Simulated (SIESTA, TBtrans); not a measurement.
# Green-function transport: 5 atomic layers of GaSb(001), Sb-terminated, between Mo(100) leads (relaxed at zero bias, lead layers held), part 2 of 3

Which level of theory is enough for the transmission of 5 atomic layers of GaSb(001), Sb-terminated, between Mo(100) leads (relaxed at zero bias, lead layers held)? The current runs along the third cell vector; the first and last atoms are layers of the leads.

SIESTA 5.4.2 and TBtrans 5.4.2; PBE, numerical atomic orbitals (DZP), PseudoDojo norm-conserving files converted to PSML; other levels are named step by step (the session's first sound run).

So far. Step 2 (Relaxing the channel): The path lists 8 of the run's 9 geometries; the energy of the last one is missing from the table. From the first geometry to the last the energy changes by -0.761 eV.

## 3. One principal layer of the lead

This step: PBE, numerical atomic orbitals (DZP), PseudoDojo norm-conserving files converted to PSML; periodic bulk run (SIESTA 5.4.2).

System of this step: principal layer of the lead. The cell holds 8 atoms: 8 Mo. Cell: a = 4.469 Å, b = 4.469 Å, c = 6.320 Å, α = 90.0°, β = 90.0°, γ = 90.0°. The structure's axis is c.

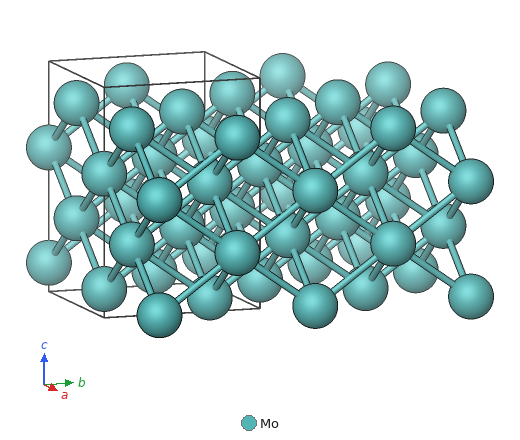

The cell of this step (molybdenum teal). 2×2×1 cells are drawn. Some periodic images of atoms are drawn too.

The half-infinite leads enter through self-energies, which come from the Hamiltonian of one bulk principal layer. This run also gives the lead's Fermi level, to which the junction is matched.

File ELEC.fdf:

```
SystemLabel ELEC
NumberOfAtoms 8
NumberOfSpecies 3
%block ChemicalSpeciesLabel
  1 42 Mo
  2 51 Sb
  3 31 Ga
%endblock ChemicalSpeciesLabel
LatticeConstant 1.0 Ang
%block LatticeVectors
  4.468915 0.000000 0.000000
  0.000000 4.468915 0.000000
  0.000000 0.000000 6.320000
%endblock LatticeVectors
AtomicCoordinatesFormat Ang
%block AtomicCoordinatesAndAtomicSpecies
  0.000000 0.000000 0.790000 1
  2.234457 2.234457 0.790000 1
  2.234457 0.000000 2.370000 1
  0.000000 2.234457 2.370000 1
  0.000000 0.000000 3.950000 1
  2.234457 2.234457 3.950000 1
  2.234457 0.000000 5.530000 1
  0.000000 2.234457 5.530000 1
%endblock AtomicCoordinatesAndAtomicSpecies
XC.Functional GGA
XC.Authors PBE
PAO.BasisSize DZP
PAO.EnergyShift 0.01 Ry
PAO.SplitNorm 0.15
Mesh.Cutoff 300 Ry
ElectronicTemperature 300 K
Spin non-polarized
MaxSCFIterations 200
SCF.MustConverge true
SCF.DM.Tolerance 0.0001
SCF.H.Tolerance 0.001 eV
SCF.Mixer.Method Pulay
SCF.Mixer.Weight 0.05
SCF.Mixer.History 10
WriteMullikenPop 1
%block kgrid.MonkhorstPack
  6 0 0 0.0
  0 6 0 0.0
  0 0 16 0.0
%endblock kgrid.MonkhorstPack
Diag.ParallelOverK true
TS.HS.Save true
TS.DE.Save true
```

Launch:

```sh
> OMP_NUM_THREADS=1 mpirun -n 4 siesta ELEC.fdf > periodic.lead.out
```

The program printed:

```text
[set-up: chosen lines alone; mixer, timer, moment and ruler lines and repeats of a warning are left out throughout]
                           *  WELCOME TO SIESTA  *
reinit: Reading from file ELEC.fdf
reinit: System Label: ELEC
Semicore shell(s) with  8 electrons included in the valence for Mo
Semicore shell(s) with 10 electrons included in the valence for Sb
Semicore shell(s) with 10 electrons included in the valence for Ga
%block PAO.Basis                 # Define Basis set
# WARNING: This information might be incomplete!
Mo                    5                    # Species label, number of l-shells
 n=4   0   1                         # n, l, Nzeta
   2.931
   1.000
 n=5   0   2                         # n, l, Nzeta
   7.780      5.825
   1.000      1.000
 n=4   1   1                         # n, l, Nzeta
   3.346
   1.000
 n=5   1   1                         # n, l, Nzeta
   7.780
   1.000
 n=4   2   2                         # n, l, Nzeta
   5.681      3.889
   1.000      1.000
Sb                    4                    # Species label, number of l-shells
 n=5   0   2                         # n, l, Nzeta
   5.307      3.824
   1.000      1.000
 n=5   1   2                         # n, l, Nzeta
   6.817      4.987
   1.000      1.000
 n=4   2   1                         # n, l, Nzeta
   3.101
   1.000
 n=5   2   1                         # n, l, Nzeta
   6.817
   1.000
Ga                    4                    # Species label, number of l-shells
 n=4   0   2                         # n, l, Nzeta
   5.761      4.135
   1.000      1.000
 n=4   1   2                         # n, l, Nzeta
   7.969      5.866
   1.000      1.000
 n=3   2   1                         # n, l, Nzeta
   3.094
   1.000
 n=4   2   1                         # n, l, Nzeta
   7.969
   1.000
%endblock PAO.Basis
siesta: System type = bulk
initatomlists: Number of atoms, orbitals, and projectors:      8   152   144
redata: Spin configuration                          = none
redata: Mesh Cutoff                                 =   300.0000 Ry
redata: Max. number of SCF Iter                     =      200
Total number of electrons:   112.000000
siesta: k-grid: Number of k-points = 312
Attempting to read DM from file... Failed...
InitMesh: MESH = 48 x 48 x 72 = 165888
InitMesh: Mesh cutoff (required, used) =   300.000   318.846 Ry
[...]
iscf     Eharris(eV)        E_KS(eV)     FreeEng(eV)     dDmax    Ef(eV) dHmax(eV)
   scf:    1   -15228.026392   -15282.080019   -15282.086068  0.473146 -1.941998  6.671241
   scf:    2   -15285.446603   -15283.779786   -15283.787186  0.041579 -2.069887  6.099442
   scf:    3   -15297.134639   -15292.533700   -15292.544712  0.371680 -3.377809  0.167185
   scf:    4   -15292.480397   -15292.524088   -15292.534600  0.028680 -3.270029  0.376602
   scf:    5   -15292.563736   -15292.546920   -15292.557836  0.012454 -3.362046  0.092857
   scf:    6   -15292.549168   -15292.548451   -15292.559475  0.004490 -3.390117  0.005574
   scf:    7   -15292.548478   -15292.548469   -15292.559480  0.000588 -3.388213  0.004340
   scf:    8   -15292.548470   -15292.548470   -15292.559481  0.000041 -3.388457  0.003493
   scf:    9   -15292.548469   -15292.548469   -15292.559481  0.000014 -3.388521  0.003238
mix: Pulay -- inversion failed, > SVD [rank/size] 3 / 8
   scf:   10   -15292.548465   -15292.548468   -15292.559484  0.000174 -3.389556  0.000514
   scf:   11   -15292.548468   -15292.548468   -15292.559484  0.000011 -3.389479  0.000284
SCF Convergence by DM+H criterion
max |DM_out - DM_in|         :     0.0000109131
max |H_out - H_in|      (eV) :     0.0002837422
SCF cycle converged after 11 iterations
[...]
siesta: E_KS(eV) =           -15292.5485
[...]
Max    0.000007    constrained
[...]
siesta: Final energy (eV):
siesta:  Band Struct. =   -3197.837389
siesta:       Kinetic =    4821.119728
siesta:       Hartree =    1931.747087
siesta:         Edftu =       0.000000
siesta:       Eso     =       0.000000
siesta:    Ext. field =       0.000000
siesta:         Exch. =   -2067.482586
siesta:         Corr. =    -172.708916
siesta:     Bulk bias =       0.000000
siesta:   Exch.-corr. =   -2240.191502
siesta:  Ion-electron =   -9558.795292
siesta:       Ion-ion =  -10246.428489
siesta:       Ekinion =       0.000000
siesta: D3 dispersion =       0.000000
siesta:         Total =  -15292.548468
siesta:         Fermi =      -3.389479
[...]
WARNING: BASIS_ENTHALPY and BASIS_HARRIS_ENTHALPY files are deprecated. They will be removed in future releases.
[...]
Mulliken Atomic Populations:
Atom #   charge [q] valence [e]  Species
     1     0.000001   13.999999  Mo
     2    -0.000001   14.000001  Mo
     3     0.000000   14.000000  Mo
     4     0.000000   14.000000  Mo
     5     0.000001   13.999999  Mo
     6    -0.000001   14.000001  Mo
     7     0.000000   14.000000  Mo
     8     0.000000   14.000000  Mo
--------------------
 Total     0.000000
[...]
Job completed
Job completed
```

The job ended after 35 s (4 MPI ranks of Arm Neoverse V1, shared host; peak memory 0.93 GiB).

Numbers from this step:

```yaml
free_energy: -15292.5595 eV
fermi_energy: -3.389 eV
orbitals: 152
largest_coupling_past_the_next_principal_layer: 4.31e-7 eV
```

SIESTA lists orbital radii in bohr. The longest on the lead's atoms, 7.78 bohr, is 4.12 Å, so two such orbitals overlap up to 8.23 Å; the nearest atoms of layers two apart are 8.21 Å apart. The projectors of the pseudopotentials let the Hamiltonian reach a little farther than the overlap.

A principal layer may touch only the next one. The stored Hamiltonian's elements past the next layer are 4.3e-7 eV at most, small enough to leave out.

## 4. Self-consistent junction, 0 V, case PBE, DZP, periodic

This step: PBE, numerical atomic orbitals (DZP), PseudoDojo norm-conserving files converted to PSML; periodic run of the junction (SIESTA 5.4.2).

System of this step: 5 atomic layers of GaSb(001), Sb-terminated, between Mo(100) leads as built, then relaxed. The cell holds 31 atoms: 26 Mo, 3 Sb and 2 Ga. Cell: a = 4.469 Å, b = 4.469 Å, c = 29.124 Å, α = 90.0°, β = 90.0°, γ = 90.0°. Regions: left electrode layer, 8 atoms (8 Mo); scattering region, 15 atoms (10 Mo, 3 Sb and 2 Ga); right electrode layer, 8 atoms (8 Mo). The structure's axis is c.

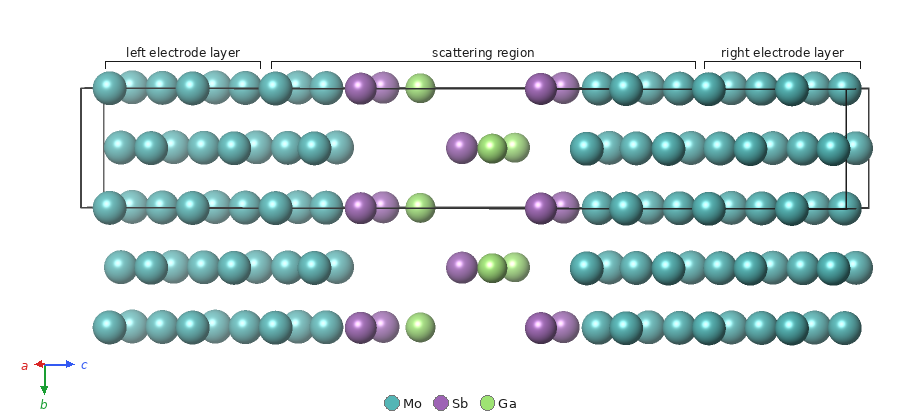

The cell of this step (molybdenum teal, antimony purple, gallium green). 1×2×1 cells are drawn. Some periodic images of atoms are drawn too.

The junction runs as a periodic cell, and its Hamiltonian is saved for the transmission.

File DEV.fdf:

```
SystemLabel DEV
NumberOfAtoms 31
NumberOfSpecies 3
%block ChemicalSpeciesLabel
  1 42 Mo
  2 51 Sb
  3 31 Ga
%endblock ChemicalSpeciesLabel
LatticeConstant 1.0 Ang
%block LatticeVectors
  4.468915 0.000000 0.000000
  0.000000 4.468915 0.000000
  0.000000 0.000000 29.123510
%endblock LatticeVectors
AtomicCoordinatesFormat Ang
%block AtomicCoordinatesAndAtomicSpecies
  0.000000 0.000000 0.790000 1
  2.234457 2.234457 0.790000 1
  2.234457 0.000000 2.370000 1
  0.000000 2.234457 2.370000 1
  0.000000 0.000000 3.950000 1
  2.234457 2.234457 3.950000 1
  2.234457 0.000000 5.530000 1
  0.000000 2.234457 5.530000 1
  -0.000001 -0.000000 7.106063 1
  2.234457 2.234457 7.141802 1
  2.234457 -0.000000 8.607911 1
  -0.000000 2.234457 8.583626 1
  -0.000000 -0.000000 10.346633 2
  2.234457 -0.000000 12.188111 3
  2.234457 2.234457 13.771415 2
  -0.000000 2.234457 15.355155 3
  0.000000 -0.000000 17.203650 2
  2.234458 0.000000 18.969016 1
  0.000000 2.234458 18.948838 1
  -0.000000 -0.000000 20.446484 1
  2.234457 2.234458 20.409256 1
  2.234457 -0.000000 22.047052 1
  -0.000000 2.234457 22.054763 1
  0.000000 0.000000 23.593510 1
  2.234457 2.234457 23.593510 1
  2.234457 0.000000 25.173510 1
  0.000000 2.234457 25.173510 1
  0.000000 0.000000 26.753510 1
  2.234457 2.234457 26.753510 1
  2.234457 0.000000 28.333510 1
  0.000000 2.234457 28.333510 1
%endblock AtomicCoordinatesAndAtomicSpecies
XC.Functional GGA
XC.Authors PBE
PAO.BasisSize DZP
PAO.EnergyShift 0.01 Ry
PAO.SplitNorm 0.15
Mesh.Cutoff 300 Ry
ElectronicTemperature 300 K
Spin non-polarized
MaxSCFIterations 200
SCF.MustConverge true
SCF.DM.Tolerance 0.0001
SCF.H.Tolerance 0.001 eV
SCF.Mixer.Method Pulay
SCF.Mixer.Weight 0.05
SCF.Mixer.History 10
WriteMullikenPop 1
%block kgrid.MonkhorstPack
  6 0 0 0.0
  0 6 0 0.0
  0 0 2 0.0
%endblock kgrid.MonkhorstPack
%block TS.Elecs
  Left
  Right
%endblock TS.Elecs
%block TS.Elec.Left
  HS ELEC.TSHS
  DM-init bulk
  chemical-potential Left
  semi-inf-direction -A3
  electrode-position 1
  bulk true
  Eta 0.0001 eV
  Out-of-core true
  tbt.Out-of-core false
%endblock TS.Elec.Left
%block TS.Elec.Right
  HS ELEC.TSHS
  DM-init bulk
  chemical-potential Right
  semi-inf-direction +A3
  electrode-position end -1
  bulk true
  Eta 0.0001 eV
  Out-of-core true
  tbt.Out-of-core false
%endblock TS.Elec.Right
%block TS.ChemPots
  Left
  Right
%endblock TS.ChemPots
%block TS.ChemPot.Left
  mu V/2
  contour.eq
    begin
      C-Left
      T-Left
    end
%endblock TS.ChemPot.Left
%block TS.Contour.C-Left
  part circle
  from -80.0 eV + V/2 to -10 kT + V/2
  points 40
  method g-legendre
%endblock TS.Contour.C-Left
%block TS.Contour.T-Left
  part tail
  from prev to inf
  points 10
  method g-fermi
%endblock TS.Contour.T-Left
%block TS.ChemPot.Right
  mu -V/2
  contour.eq
    begin
      C-Right
      T-Right
    end
%endblock TS.ChemPot.Right
%block TS.Contour.C-Right
  part circle
  from -80.0 eV - V/2 to -10 kT - V/2
  points 40
  method g-legendre
%endblock TS.Contour.C-Right
%block TS.Contour.T-Right
  part tail
  from prev to inf
  points 10
  method g-fermi
%endblock TS.Contour.T-Right
TS.Elecs.Neglect.Principal true
TS.Contours.Eq.Pole 2.5 eV
%block TS.Contours.nEq
  neq
%endblock TS.Contours.nEq
%block TS.Contour.nEq.neq
  part line
  from -|V|/2 - 5 kT to |V|/2 + 5 kT
  delta 0.02 eV
  method mid-rule
%endblock TS.Contour.nEq.neq
Diag.ParallelOverK true
SaveElectrostaticPotential true
DM.UseSaveDM true
SolutionMethod diagon
TS.HS.Save true
```

Launch:

```sh
> OMP_NUM_THREADS=1 mpirun -n 4 siesta DEV.fdf > periodic.scf0.out
```

The program printed:

```text
[set-up: chosen lines alone; mixer, timer, moment and ruler lines and repeats of a warning are left out throughout]
                           *  WELCOME TO SIESTA  *
reinit: Reading from file DEV.fdf
reinit: System Label: DEV
Semicore shell(s) with  8 electrons included in the valence for Mo
Semicore shell(s) with 10 electrons included in the valence for Sb
Semicore shell(s) with 10 electrons included in the valence for Ga
# WARNING: This information might be incomplete!
siesta: System type = bulk
initatomlists: Number of atoms, orbitals, and projectors:     31   584   558
redata: Spin configuration                          = none
redata: Mesh Cutoff                                 =   300.0000 Ry
redata: Max. number of SCF Iter                     =      200
Total number of electrons:   435.000000
siesta: k-grid: Number of k-points = 46
Attempting to read DM from file... Failed...
InitMesh: MESH = 48 x 48 x 320 = 737280
InitMesh: Mesh cutoff (required, used) =   300.000   318.846 Ry
[...]
iscf     Eharris(eV)        E_KS(eV)     FreeEng(eV)     dDmax    Ef(eV) dHmax(eV)
   scf:    1   -60838.948424   -61166.387051   -61166.419661  0.846080 -2.193840 46.996081
   scf:    2   -56030.495197   -59696.139027   -59696.164544  0.616058 -2.689039213.094720
   scf:    3   -60906.397168   -61233.930548   -61233.976066  0.616704 -2.513005 30.173143
   scf:    4   -61262.997322   -61251.762438   -61251.811498  0.080360 -2.608350 15.151841
   scf:    5   -61254.153815   -61254.128818   -61254.178240  0.033008 -2.643669 13.286243
   scf:    6   -61268.586246   -61263.328731   -61263.372720  0.097698 -2.814575  5.405636
   scf:    7   -61286.717280   -61277.765704   -61277.793811  0.335982 -3.374543  3.430351
   scf:    8   -61279.312589   -61278.700927   -61278.729982  0.038977 -3.442217  2.675074
   scf:    9   -61278.961075   -61279.038478   -61279.069604  0.039502 -3.507271  3.318905
   scf:   10   -61279.321586   -61279.225639   -61279.256894  0.007330 -3.518325  1.982211
   scf:   11   -61279.077704   -61279.275531   -61279.308306  0.019146 -3.549250  1.544749
   scf:   12   -61278.326887   -61279.103832   -61279.136360  0.017758 -3.559801  2.926141
   scf:   13   -61279.268278   -61279.358798   -61279.391592  0.011281 -3.560088  0.419924
   scf:   14   -61279.367903   -61279.367107   -61279.399837  0.001771 -3.561047  0.267518
   scf:   15   -61279.369948   -61279.368588   -61279.401278  0.001088 -3.562756  0.201693
   scf:   16   -61279.373092   -61279.371063   -61279.403649  0.002819 -3.567036  0.044385
   scf:   17   -61279.372242   -61279.371773   -61279.404287  0.002109 -3.571703  0.027610
   scf:   18   -61279.371897   -61279.371837   -61279.404339  0.000198 -3.571838  0.023931
   scf:   19   -61279.371928   -61279.371886   -61279.404380  0.000189 -3.571969  0.022188
   scf:   20   -61279.372068   -61279.371987   -61279.404453  0.000448 -3.571879  0.011901
   scf:   21   -61279.372057   -61279.372025   -61279.404474  0.000269 -3.572122  0.006855
   scf:   22   -61279.372041   -61279.372034   -61279.404480  0.000085 -3.572451  0.006204
   scf:   23   -61279.372041   -61279.372037   -61279.404483  0.000048 -3.572690  0.003484
   scf:   24   -61279.372044   -61279.372041   -61279.404487  0.000142 -3.573382  0.001649
   scf:   25   -61279.372041   -61279.372041   -61279.404487  0.000026 -3.573538  0.001844
   scf:   26   -61279.372041   -61279.372041   -61279.404487  0.000015 -3.573591  0.001824
   scf:   27   -61279.372043   -61279.372042   -61279.404487  0.000023 -3.573639  0.001250
   scf:   28   -61279.372045   -61279.372044   -61279.404487  0.000022 -3.573675  0.000725
SCF Convergence by DM+H criterion
max |DM_out - DM_in|         :     0.0000223558
max |H_out - H_in|      (eV) :     0.0007254920
SCF cycle converged after 28 iterations
[...]
siesta: E_KS(eV) =           -61279.3720
[...]
Max    0.452093    constrained
[...]
siesta: Final energy (eV):
siesta:  Band Struct. =  -11925.735594
siesta:       Kinetic =   23424.467354
siesta:       Hartree =   46952.599754
siesta:         Edftu =       0.000000
siesta:       Eso     =       0.000000
siesta:    Ext. field =       0.000000
siesta:         Exch. =   -9547.385353
siesta:         Corr. =    -725.572176
siesta:     Bulk bias =       0.000000
siesta:   Exch.-corr. =  -10272.957529
siesta:  Ion-electron = -119840.781887
siesta:       Ion-ion =   -1542.699735
siesta:       Ekinion =       0.000000
siesta: D3 dispersion =       0.000000
siesta:         Total =  -61279.372044
siesta:         Fermi =      -3.573675
siesta: Atomic forces (eV/Ang):
siesta:      1   -0.000007   -0.000007    0.005075
siesta:      2    0.000005    0.000006    0.047124
siesta:      3    0.000006   -0.000007   -0.132386
siesta:      4   -0.000006    0.000006   -0.191655
siesta:      5   -0.000007   -0.000007    0.307345
siesta:      6    0.000005    0.000005    0.268641
siesta:      7    0.000001   -0.000006   -0.102924
siesta:      8   -0.000007    0.000005   -0.210875
siesta:      9    0.000005   -0.000007   -0.313118
siesta:     10   -0.000001    0.000005   -0.105001
siesta:     11    0.000001   -0.000002   -0.063403
siesta:     12   -0.000003    0.000004    0.195385
siesta:     13   -0.000004   -0.000002    0.334628
siesta:     14    0.000001   -0.000003   -0.237574
siesta:     15    0.000004    0.000004    0.003152
siesta:     16   -0.000003    0.000001    0.248303
siesta:     17    0.000002    0.000002   -0.305522
siesta:     18   -0.000004    0.000002   -0.124824
siesta:     19   -0.000001   -0.000004    0.132481
siesta:     20   -0.000003    0.000002    0.394415
siesta:     21    0.000005   -0.000005    0.171461
siesta:     22    0.000005   -0.000002   -0.251496
siesta:     23   -0.000006    0.000005   -0.452093
siesta:     24   -0.000007   -0.000006   -0.105880
siesta:     25    0.000006    0.000005   -0.103836
siesta:     26    0.000006   -0.000007    0.344690
siesta:     27   -0.000007    0.000005    0.300272
siesta:     28   -0.000007   -0.000007   -0.035862
siesta:     29    0.000006    0.000006   -0.078916
siesta:     30    0.000006   -0.000007    0.044252
siesta:     31   -0.000007    0.000005    0.008580
siesta: ----------------------------------------
siesta:    Tot   -0.000016   -0.000011   -0.009558
[...]
WARNING: BASIS_ENTHALPY and BASIS_HARRIS_ENTHALPY files are deprecated. They will be removed in future releases.
[...]
Mulliken Atomic Populations:
Atom #   charge [q] valence [e]  Species
     1    -0.001960   14.001960  Mo
     2    -0.005062   14.005062  Mo
     3     0.006360   13.993640  Mo
     4     0.005793   13.994207  Mo
     5     0.000776   13.999224  Mo
     6    -0.009126   14.009126  Mo
     7    -0.008866   14.008866  Mo
     8     0.001373   13.998627  Mo
     9     0.026867   13.973133  Mo
    10    -0.161443   14.161443  Mo
    11     0.033738   13.966262  Mo
    12     0.058916   13.941084  Mo
    13     0.146240   14.853760  Sb
    14    -0.395382   13.395382  Ga
    15     0.597139   14.402861  Sb
    16    -0.392937   13.392937  Ga
    17     0.144276   14.855724  Sb
    18     0.058614   13.941386  Mo
    19     0.031851   13.968149  Mo
    20     0.027825   13.972175  Mo
    21    -0.159013   14.159013  Mo
    22     0.000907   13.999093  Mo
    23    -0.007680   14.007680  Mo
    24     0.000481   13.999519  Mo
    25    -0.009020   14.009020  Mo
    26     0.002867   13.997133  Mo
    27     0.005156   13.994844  Mo
    28     0.000578   13.999422  Mo
    29    -0.002649   14.002649  Mo
    30     0.001605   13.998395  Mo
    31     0.001777   13.998223  Mo
--------------------
 Total    -0.000000
[...]
Job completed
Job completed
```

Wall time 5.7 min (4 MPI ranks); peak memory 1.6 GiB.

This step gave:

```yaml
free_energy: -61279.4045 eV
fermi_energy: -3.574 eV
orbitals: 584
lead_step: 0.06376 eV
```

This run is periodic; the leads' self-energies come in only at the next step. Counted from each run's Fermi level, the end layer's on-site energies lie 0.064 eV from those of the bulk electrode, a step that scatters a little. The largest force on an atom between the electrode layers is 0.45 eV/Å.

(Continued in part 3 of 3.)

[Logs are printed without paths, hosts, clocks, repeated set-up lines and the standing remarks that a program may print on its own settings, such as how far it seeks lower states.]

[Hosts, paths, dates, database ids (printed as entryN), source tags and the programs' standing remarks are cut or masked in the printed files.]

[The hand estimate by Mott's formula is printed only where it lies within 25 % of the full integral.]
